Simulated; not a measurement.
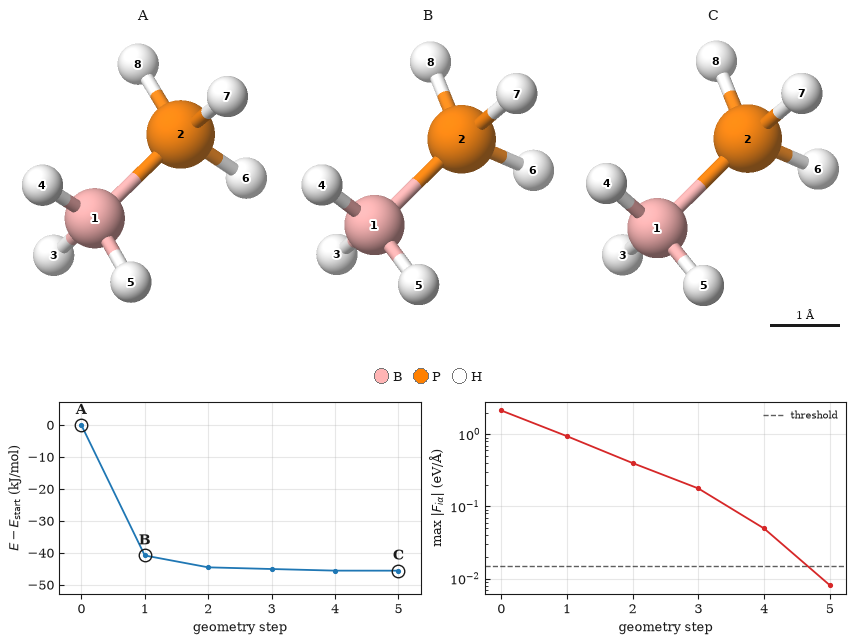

Frames of a relaxation of BPH$_{6}$, marked on the history of the run. The picture is a ball-and-stick view, seen from a free direction.

The run was meant to prepare an end point of a later path (torsion) calculation, from a guessed geometry; whether the relaxed structure still is that end point isn't judged here.

Method: RKS B3LYP-D4/def2-SVP. Settings: no spin polarisation; force threshold 0.015 eV/Å; at most 40 steps.

> What happens along the run?

The largest move after the best rigid fit is that of B1, 0.18 Å. By element the largest moves are B 0.18 Å, H 0.14 Å, P 0.08 Å. Near-neighbour distances that change, for instance: B1–P2 1.847 → 1.946 Å, B1–H4 1.163 → 1.219 Å, B1–H3 1.270 → 1.219 Å, P2–H8 1.374 → 1.418 Å. Bond angles that change, for instance: H6–P2–H8 110.2° → 99.6°, H3–B1–H5 104.7° → 114.7°, B1–P2–H7 108.6° → 118.2°. Over 5 geometry steps the energy falls by 45.6 kJ/mol. The largest force component goes from 2.1 to 0.0081 eV/Å. From step 0 to 1: B and H atoms move most (0.13 Å), energy −40.8 kJ/mol. From step 1 to 5: B1 moves most (0.05 Å), energy −4.75 kJ/mol.

The B3LYP-D4/def2-SVP relaxation behind this (8 atoms in its input) took 23 s (wall time) on one thread of AMD EPYC (Zen 3), with a peak memory of 0.12 GiB. Launch command: `dft run input.yaml --threads 1 --pin off --max-ram 2048MiB --backend cpu --events-out ev --progress --plain --runs-dir out`. The host was shared, and the program was a development build.
